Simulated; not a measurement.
# The gap of SnS2/SnS2 (1T multilayer): a ladder of methods and an error budget, part 2 of 2

Wanted: the gap of SnS2/SnS2 (1T multilayer) by functionals, hybrids and G0W0, carried to the basis limit, with what remains uncertain.

Density functionals, hybrids, G0W0, plane waves, PAW. Known limits of the many-body steps: not at the basis limit; coarse mesh for a sheet; no spin-orbit coupling.

So far. Step 4 (PBE+SOC): The gap is that of PBE. Step 5 (HSE06): The gap stands +0.82 eV against PBE.

### Step 6. G0W0, 6×6×1 mesh, 252 empty bands, screening to 38 eV, PAW set soft_1 files

Now the one-shot GW correction: screening in the RPA, then the self-energy of the levels asked for. This step takes PAW set soft_1 files.

This step: G0W0 on PBE, plane waves, PAW; PAW set soft_1.

input.yaml

```yaml
crystal:
  lattice:
    - [3.6694479733, 0.0, 0.0]
    - [-1.8347239866, 3.1778351627, 0.0]
    - [0.0, 0.0, 40.7]
  atoms:
    - { symbol: Sn, position: [0.0, 0.0, 0.4286956786] }
    - { symbol: S, position: [0.3333333333, 0.6666666667, 0.4650319667] }
    - { symbol: S, position: [0.6666666667, 0.3333333333, 0.3923029132] }
    - { symbol: Sn, position: [0.0, 0.0, 0.5713043214] }
    - { symbol: S, position: [0.3333333333, 0.6666666667, 0.6076970868] }
    - { symbol: S, position: [0.6666666667, 0.3333333333, 0.5349680333] }
  periodic: [true, true, false]
kpoints:
  mp_grid: { grid: [6, 6, 1] }
hamiltonian:
  xc: pbe
  pseudopotentials: { kind: paw, paw: { folder: soft_1 } }
scf:
  occupations: { method: fixed }
gw:
  n_empty_bands: 252
  ecut_chi: 38
  qp_bands: [v2, c2]
  qp_kpoints: band_edges
  screening: { model: contour_deformation }
```

On the command line:

```bash
$ dft run input.yaml --threads 3 --pin off --max-ram 92160MiB --backend cuda --events-out ev --progress --plain --runs-dir out --devices 1 --max-vram 13GiB
```

Numbers of over 12 decimals in the logs are rounded to 6 here.

Log:

```text
GPUs: using 1 of 1 available (devices: 1).
[...]
GPU FFT provider: cuFFT
GPU libraries: cuBLAS 13.8.2, cuFFT 12.4.0, cuSOLVER 12.3.4
Crystal: 6 atoms, lattice volume = 474.599 Å³
Basis set: ecut = 420 eV, 9221 PW (Γ)
Bands: 32, of which v1, the nominal top of the filled ones, is band 26 counted from 1 (25 counted from 0)
Symmetry: 12 space group operations
[...]
k-points: 7 of 36
[...]
1    28     -3.7449   -11.8740    -3.0599   -16.0297  0.7572    -2.6157    -2.6491  root
[...]
6    25     -7.1410   -17.9407     2.5283   -15.1893  0.7299    -7.3654    -7.3640  root
     6    26     -7.1410   -17.9407     2.5283   -15.1893  0.7299    -7.3654    -7.3640  root
     6    27     -4.4156   -10.8551    -2.8937   -14.7455  0.7616    -3.3960    -3.4189  root
     6    28     -3.8541   -11.4887    -3.1640   -15.7577  0.7468    -2.7078    -2.7491  root
[key lines of the parts left out:]
SCF converged after 12 iterations
Free energy (F): -15659.033239 eV
Fermi energy:    -6.739319 eV
```

Run time: 39 s. Hardware: 1 × NVIDIA H100 80GB HBM3 (shared by 6 runs) with 3 threads of AMD EPYC 7R13 (Zen 3), shared host; peak memory 1.6 GiB.

Numbers from this step:

```yaml
bands_summed: 278
plane_waves_in_the_screening_matrix: 227
g0w0_gap_on_the_mesh: 2.535 eV
k_of_the_valence_top: 0, 0.1667, 0
k_of_the_conduction_bottom: 0, -0.5, 0
starting_gap_on_the_mesh: 1.520 eV
least_direct_g0w0_gap_on_the_computed_points: 2.795 eV
```

The gap on the mesh goes from 1.52 eV to 2.54 eV, a correction of +1.02 eV. Between the two edge states, bare exchange in place of the xc potential would open the gap by 5.92 eV, and correlation takes back 4.91 eV.

### Step 7. G0W0, 6×6×1 mesh, 631 empty bands, screening to 70 eV, PAW set soft_1 files

Another rung: the empty bands reach about as high as the screening cutoff, so the two stay in balance.

input.yaml: that of step 6 with these lines changed.

```diff
@@ -20,5 +20,6 @@
   occupations: { method: fixed }
+  convergence: { dr2_threshold: 1.0e-10 }
 gw:
-  n_empty_bands: 252
-  ecut_chi: 38
+  n_empty_bands: 631
+  ecut_chi: 70.0
   qp_bands: [v2, c2]
```

Log:

```text
GPUs: using 1 of 1 available (devices: 1).
[...]
GPU FFT provider: cuFFT
GPU libraries: cuBLAS 13.8.2, cuFFT 12.4.0, cuSOLVER 12.3.4
Crystal: 6 atoms, lattice volume = 474.599 Å³
Basis set: ecut = 420 eV, 9221 PW (Γ)
Bands: 32, of which v1, the nominal top of the filled ones, is band 26 counted from 1 (25 counted from 0)
Symmetry: 12 space group operations
[...]
k-points: 7 of 36
[...]
GPU buffer pool allocated for 180000 grid points (all kernels)
[...]
SCF iter   1: F=—  HF=-15660.061582 eV  |F-HF|=—  |Δ(HF+E_count)|=         —  Δρ=2.17e-2  dr2=3.57e0  ethr=3.10e-3  ⟨swp⟩=8.0  Hψ=1206  notcnv=0  defer=28
[...]
SCF iter  14: F=-15659.033239 eV  HF=-15659.033239 eV  |F-HF|=7.46e-11  |Δ(HF+E_count)|=  3.07e-10  Δρ=1.01e-7  dr2=5.22e-11  ethr=1.00e-12  ⟨swp⟩=25.4  Hψ=1839  notcnv=0
SCF 1 converged in 14 iterations: F = -15659.033239 eV  dr2 = 5.22e-11
[...]
G₀W₀ screening: q 1/7
[... further progress lines ...]
SCF converged after 14 iterations
Free energy (F): -15659.033239 eV
[...]
Internal energy: -15659.033239 eV  (E = F + TS)
E sigma→0 (E₀):  -15659.033239 eV
Fermi energy:    -6.739415 eV
[...]
--- Band table (eV; the first three rows and the last of 7) ---
  k-point 0: bands = [... 22 lower, -6.9276, -6.9276, -6.8513, -6.8513, -4.5599, -3.9085, -2.9591, -2.9228, ... 2 higher]
  k-point 1: bands = [... 22 lower, -7.6883, -6.9201, -6.8653, -6.7394, -3.9405, -3.7450, -2.1457, -1.9346, ... 2 higher]
  k-point 2: bands = [... 22 lower, -7.4796, -7.0595, -7.0505, -6.8639, -4.8181, -4.5408, -1.9032, -1.7705, ... 2 higher]
  k-point 6: bands = [... 22 lower, -7.7312, -7.7312, -7.1411, -7.1411, -4.4157, -3.8542, -0.9772, -0.9772, ... 2 higher]
[...]
0    25     -6.8513   -18.2897     1.9349   -15.9516  0.7308    -7.2584    -7.2545  root
     0    26     -6.8513   -18.2897     1.9349   -15.9516  0.7308    -7.2584    -7.2545  root
     0    27     -4.5599   -11.5973    -3.0692   -15.2971  0.7739    -3.9231    -3.9294  root
     0    28     -3.9085   -11.8971    -3.2384   -15.8438  0.7629    -3.1896    -3.2002  root
     1    25     -6.8653   -18.1695     1.9906   -15.7627  0.7290    -7.2858    -7.2816  root
     1    26     -6.7394   -18.2538     1.9310   -15.9195  0.7320    -7.1464    -7.1427  root
     1    27     -3.9405   -11.6856    -3.3109   -15.7269  0.7549    -3.1980    -3.2102  root
     1    28     -3.7450   -11.8740    -3.4016   -16.0297  0.7504    -2.9764    -2.9909  root
     2    25     -7.0505   -18.0777     2.0764   -15.5581  0.7259    -7.4989    -7.4937  root
     2    26     -6.8639   -18.2093     1.9911   -15.7942  0.7299    -7.2923    -7.2880  root
     2    27     -4.8181   -10.8860    -3.0833   -14.6102  0.7632    -4.1702    -4.1772  root
     2    28     -4.5408   -10.7292    -3.2432   -14.6351  0.7613    -3.8693    -3.8782  root
     3    25     -7.1597   -18.0579     2.1249   -15.4776  0.7239    -7.6208    -7.6151  root
     3    26     -6.9531   -18.2006     2.0285   -15.7371  0.7285    -7.3928    -7.3881  root
     3    27     -5.2195   -10.7424    -2.9793   -14.3285  0.7653    -4.6071    -4.6128  root
     3    28     -5.0687   -10.8980    -2.9632   -14.4645  0.7648    -4.4596    -4.4655  root
     4    25     -7.2027   -17.7997     2.3011   -14.9912  0.7234    -7.7175    -7.7100  root
     4    26     -6.7833   -18.1591     2.1613   -15.5383  0.7289    -7.2479    -7.2427  root
     4    27     -3.9200   -11.8395    -3.3355   -15.9303  0.7471    -3.1506    -3.1647  root
     4    28     -3.9068   -11.6487    -3.3931   -15.7983  0.7472    -3.1353    -3.1505  root
     5    25     -7.1514   -17.8181     2.2186   -15.1196  0.7239    -7.6377    -7.6312  root
     5    26     -7.0268   -18.0612     2.2684   -15.2991  0.7245    -7.5273    -7.5205  root
     5    27     -4.4238   -11.3333    -3.1455   -15.1726  0.7545    -3.7198    -3.7299  root
     5    28     -4.2593   -11.4151    -3.2505   -15.3849  0.7513    -3.5282    -3.5402  root
     6    25     -7.1411   -17.9407     2.2625   -15.1893  0.7230    -7.6367    -7.6299  root
     6    26     -7.1411   -17.9407     2.2625   -15.1893  0.7230    -7.6367    -7.6299  root
     6    27     -4.4157   -10.8551    -3.2036   -14.7455  0.7557    -3.7193    -3.7289  root
     6    28     -3.8542   -11.4887    -3.4941   -15.7577  0.7402    -3.0618    -3.0793  root
```

Elapsed: 62 s, on 1 × NVIDIA H100 80GB HBM3 (shared by 6 runs) with 3 threads; peak memory 2.4 GiB.

Numbers from this step:

- bands summed: 657
- plane waves in the screening matrix: 673
- q-points in the mesh: 36
- G0W0 gap on the mesh: 2.530 eV
- k of the valence top: 0, 0.1667, 0
- k of the conduction bottom: 0, -0.5, 0
- starting gap on the mesh: 1.520 eV
- Z at the valence top: 0.7320
- Z at the conduction bottom: 0.7653
- least direct G0W0 gap on the computed points: 2.775 eV

Against the run with 6×6×1 mesh, 252 empty bands, screening to 38 eV, PAW set soft_1 files, the gap moves by −0.005 eV.

Limits: finite bands, cutoff and mesh; coarse mesh for a sheet; no spin-orbit coupling. v1 is the top filled band, c1 the lowest empty one. The levels before and after the correction (eV, zero at the valence-band top of each column):

```csv
,conduction bottom,valence top
Kohn-Sham,1.52,0.00
G0W0,2.53,0.00
```

```csv
,level,occupation,energy (eV)
Kohn-Sham,(0 0.167 0) v2,2,-0.126
Kohn-Sham,(0 0.167 0) v1,2,0.000
Kohn-Sham,(0 0.167 0) c1,0,2.799
Kohn-Sham,(0 0.167 0) c2,0,2.994
Kohn-Sham,(0 -0.5 0) v2,2,-0.420
Kohn-Sham,(0 -0.5 0) v1,2,-0.214
Kohn-Sham,(0 -0.5 0) c1,0,1.520
Kohn-Sham,(0 -0.5 0) c2,0,1.671
G0W0,(0 0.167 0) v2,2,-0.139
G0W0,(0 0.167 0) v1,2,0.000
G0W0,(0 0.167 0) c1,0,3.933
G0W0,(0 0.167 0) c2,0,4.152
G0W0,(0 -0.5 0) v2,2,-0.472
G0W0,(0 -0.5 0) v1,2,-0.245
G0W0,(0 -0.5 0) c1,0,2.530
G0W0,(0 -0.5 0) c2,0,2.677
```

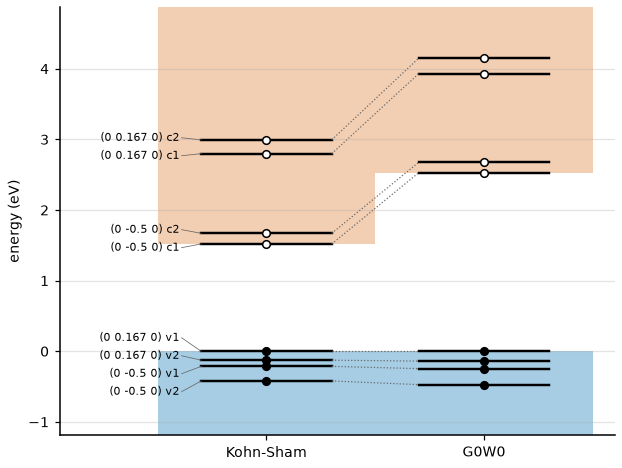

Levels before and after the correction. Shaded: valence and conduction bands. Filled marks are occupied levels, open marks empty ones.

How the two edges are built up, in eV (the quasiparticle level is the starting level plus Σx plus Σc less Vxc):

```csv
run,edge,start,Σx,Σc,Vxc,Z,QP
278 bands,valence top,-6.74,-18.25,2.22,-15.92,0.74,-6.85
278 bands,conduction bottom,-5.22,-10.74,-2.68,-14.33,0.77,-4.32
657 bands,valence top,-6.74,-18.25,1.93,-15.92,0.73,-7.14
657 bands,conduction bottom,-5.22,-10.74,-2.98,-14.33,0.77,-4.61
```

### Step 8. The ladder

Times are wall times on 1 × NVIDIA H100 80GB HBM3 (shared by 6 runs) with 3 threads of AMD EPYC 7R13 (Zen 3), shared host, good to a factor of about two. G0W0 rows are gaps on the mesh, lowered by the amount that the mesh misses the start's edges, a rough step that assumes the same correction there.

```
                     level  gap (eV)  least direct gap (eV)  time
                       PBE      1.52                   1.73   9 s
                   PBE+SOC      1.52                   1.74  13 s
                     HSE06      2.34                   2.58  33 s
G0W0@PBE (252 empty bands)      2.53                      -  39 s
G0W0@PBE (631 empty bands)      2.53                      -  62 s
```

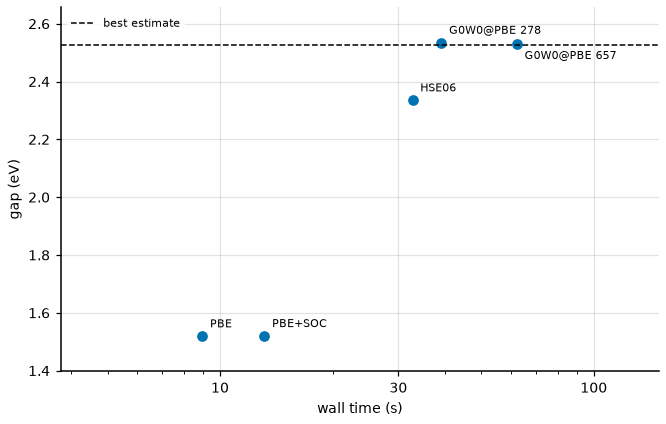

Result against wall time.

### Step 9. Adding up the best estimate

| term | eV | running total (eV) |
| --- | --- | --- |
| G0W0 on the mesh, top rung | 2.530 | 2.530 |
| to the limit, by a line in one over the bands through the two top rungs | −0.004 | 2.526 |
| spin-orbit change, from PBE | +0.001 | 2.527 |

### Step 10. Results

| Quantity | Value |
| --- | --- |
| PBE gap | 1.52 eV, indirect |
| HSE06 | 2.34 eV |
| G0W0, top rung on the mesh | 2.53 eV |
| best estimate, G0W0@PBE with spin-orbit change | 2.53 eV |
| GW settings of the top rung | 6×6×1 mesh, 631 empty bands, screening to 70 eV, PAW set soft_1 files |
| known limits | one-shot GW, static lattice; one k mesh, untested; coarse mesh for a sheet |

What this shows: The best estimate for G0W0@PBE is 2.53 eV, indirect by PBE+SOC, against 1.52 eV at the start (both with spin-orbit coupling). The limit rests on the two highest rungs, unchecked by another pair. Among the functionals HSE06 comes nearest: −0.19 eV from the estimate. All runs took 3 min, 56 % of it in G0W0. The mesh in the plane is coarse for a sheet; gap and any exciton binding can still move on denser ones.

[Paths, hosts, dates, memory and timing lines, banners, echoed tables and standing remarks are left out of the program output.]

[Logs are printed without paths, hosts, clocks, repeated set-up lines and the standing remarks that a program may print on its own settings, such as how far it seeks lower states.]

[Runs of the session that timed out or met a known fault of the program may be left out.]

[Cells called generated may have been cut or substituted from an entry of the Crystallography Open Database or the Materials Project.]

[Hosts, paths, dates, database ids (printed as entryN), source tags and the programs' standing remarks are cut or masked in the printed files.]
